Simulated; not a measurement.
**Run report: Sg⁴⁺, atomic calculation**

- system: the seaborgium ion Sg⁴⁺ in the configuration [Rn] 5f14 6d2 (6d3/2: 2).
- method: Dirac Kohn-Sham, PBE, spin-unpolarised, spherical densities, finite nucleus (the in-house radial solver)

Summary:

- outcome: converged
- total energy: −40742.5186 hartree
- kinetic energy: 54953.6888 hartree
- electron–nucleus energy: −109723.5334 hartree
- Hartree energy: 14654.9749 hartree
- exchange–correlation energy: −627.648938 hartree
- radius at density 0.001 e/bohr³: 3.34 bohr
- SCF iterations: 15
- hardware: 1 CPU thread, shared host

Input:
```
Z 106
configuration [Rn] 5f14 6d2
relativity Dirac
functional pbe,pbe
spin unpolarised
j_filling energy
nucleus finite rms 5.9666 fm
c 137.035999084
```

Energies in input and log are in hartree, lengths in bohr (the nuclear radius in fm).

Launched within a batch (the task file carries these settings):
```bash
python <driver script> task.json out
```

Output:
```
1s1/2   1   2.0000       -6069.39371051
2s1/2   1   2.0000       -1202.13404567
2p1/2   1   2.0000       -1167.92728992
2p3/2   1   4.0000        -875.00852631
3s1/2   1   2.0000        -317.82598069
3p1/2   1   2.0000        -301.45711287
3p3/2   1   4.0000        -231.53629617
3d3/2   1   4.0000        -205.87649403
3d5/2   1   6.0000        -193.12967557
4s1/2   1   2.0000         -88.70935897
4p1/2   1   2.0000         -80.87587616
4p3/2   1   4.0000         -61.40745888
4d3/2   1   4.0000         -49.14295792
4d5/2   1   6.0000         -45.82430064
4f5/2   1   6.0000         -29.67795940
4f7/2   1   8.0000         -28.72571314
5s1/2   1   2.0000         -22.60330843
5p1/2   1   2.0000         -19.22912645
5p3/2   1   4.0000         -13.92423159
5d3/2   1   4.0000          -8.99964445
5d5/2   1   6.0000          -8.22870010
5f5/2   1   6.0000          -2.62604986
5f7/2   1   8.0000          -2.48935422
6s1/2   1   2.0000          -4.77416482
6p1/2   1   2.0000          -3.67504050
6p3/2   1   4.0000          -2.73048253
6d3/2   1   2.0000          -1.50885401
6d5/2   1   0.0000          -1.43144487
Etot -40742.518629504455
Ekin 54953.68881549237
Encl -109723.53344492424
Eh 14654.974938415227
Exc -627.6489384878203
err 5.757271286082969e-09
it 15
```

Orbitals:

| orbital | occupation | energy (eV) | ⟨r⟩ (bohr) | outer maximum (bohr) |
| --- | --- | --- | --- | --- |
| 1s | 2 | −165156.6 | 0.01088 | 0.00608 |
| 2s | 2 | −32711.7 | 0.04470 | 0.0384 |
| 2p1/2 | 2 | −31780.9 | 0.03523 | 0.0260 |
| 2p3/2 | 4 | −23810.2 | 0.04757 | 0.0369 |
| 3s | 2 | −8648.5 | 0.1176 | 0.110 |
| 3p1/2 | 2 | −8203.1 | 0.1093 | 0.100 |
| 3p3/2 | 4 | −6300.4 | 0.1313 | 0.122 |
| 3d3/2 | 4 | −5602.2 | 0.1122 | 0.0925 |
| 3d5/2 | 6 | −5255.3 | 0.1184 | 0.0979 |
| 4s | 2 | −2413.9 | 0.2528 | 0.243 |
| 4p1/2 | 2 | −2200.7 | 0.2488 | 0.238 |
| 4p3/2 | 4 | −1671.0 | 0.2898 | 0.277 |
| 4d3/2 | 4 | −1337.2 | 0.2820 | 0.264 |
| 4d5/2 | 6 | −1246.9 | 0.2933 | 0.274 |
| 4f5/2 | 6 | −807.578 | 0.2738 | 0.226 |
| 4f7/2 | 8 | −781.666 | 0.2791 | 0.231 |
| 5s | 2 | −615.067 | 0.5067 | 0.489 |
| 5p1/2 | 2 | −523.251 | 0.5181 | 0.496 |
| 5p3/2 | 4 | −378.898 | 0.6018 | 0.573 |
| 5d3/2 | 4 | −244.893 | 0.6469 | 0.598 |
| 5d5/2 | 6 | −223.914 | 0.6740 | 0.621 |
| 6s | 2 | −129.912 | 1.081 | 1.00 |
| 6p1/2 | 2 | −100.003 | 1.174 | 1.07 |
| 6p3/2 | 4 | −74.300 | 1.411 | 1.27 |
| 5f5/2 | 6 | −71.458 | 0.8485 | 0.697 |
| 5f7/2 | 8 | −67.739 | 0.8713 | 0.712 |
| 6d3/2 | 2 | −41.058 | 1.843 | 1.58 |
| 6d5/2 | 0 | −38.952 | 1.933 | 1.66 |

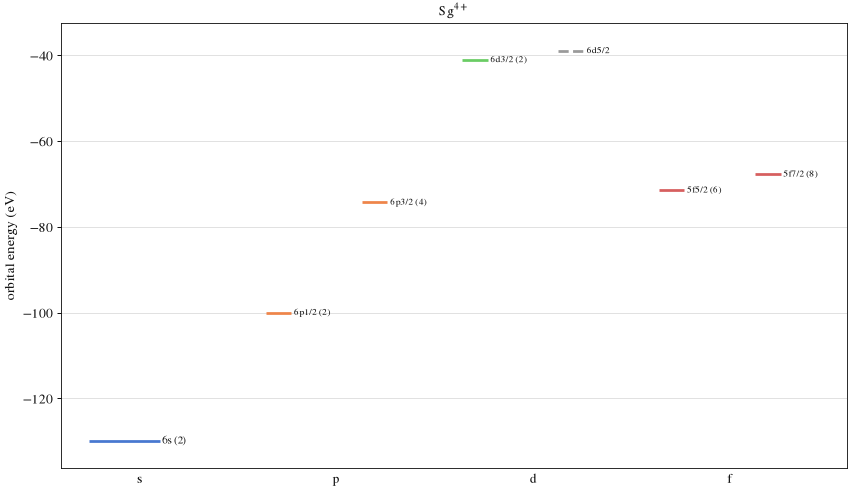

*The outer levels are drawn by angular momentum (occupations in brackets, the lower j at the left of each column, empty levels dashed).*

The highest occupied level is 6d3/2 at −41.1 eV. The highest 5 occupied levels, from the top down, are 6d3/2 (−41.1 eV), 5f7/2 (−67.7 eV), 5f5/2 (−71.5 eV), 6p3/2 (−74.3 eV), 6p1/2 (−100.0 eV). The lowest empty level drawn is 6d5/2 at −39.0 eV. Spin-orbit splittings: 6d 2.11 eV, 5f 3.72 eV, 6p 25.7 eV.

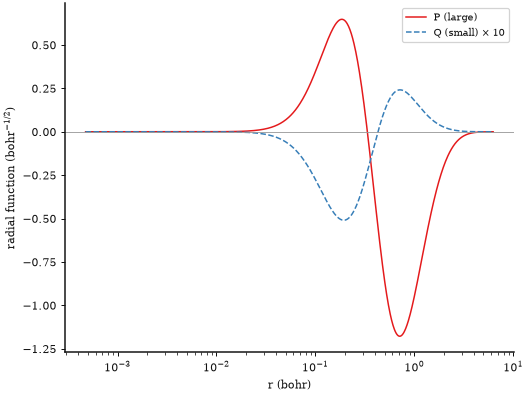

*The large and small radial components of one occupied spinor.*

It is 5f7/2. The spinor has κ = −4: the large component has l = 3 and 1 radial node (r = 0.335 bohr), the small one has l = 4. The small component carries 0.077 % of the norm; ⟨r⟩ = 0.871 bohr and the eigenvalue is −67.7 eV. The nodes of P give n − l − 1 and its extent picks the shell; Q has as many nodes as P for κ < 0 and one more for κ > 0.

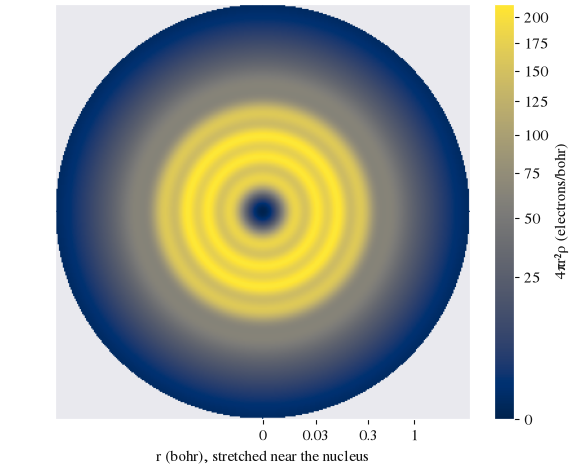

*The radial density 4πr²ρ as a disc about the nucleus, with the radius drawn as r to the power 0.3.*

There are 5 maxima, at r = 0.00650, 0.0338, 0.0970, 0.230 and 0.529 bohr, parted by minima at 0.0147, 0.0596, 0.167 and 0.466 bohr, inside which lie 2.2, 10.7, 30.3 and 63.7 electrons. The outermost maximum rises little above the minimum before it. The configuration has 6 principal shells, so not every shell has a maximum of its own.

Run time: the run behind this needed 0.28 s of wall time on one thread (processor not recorded).
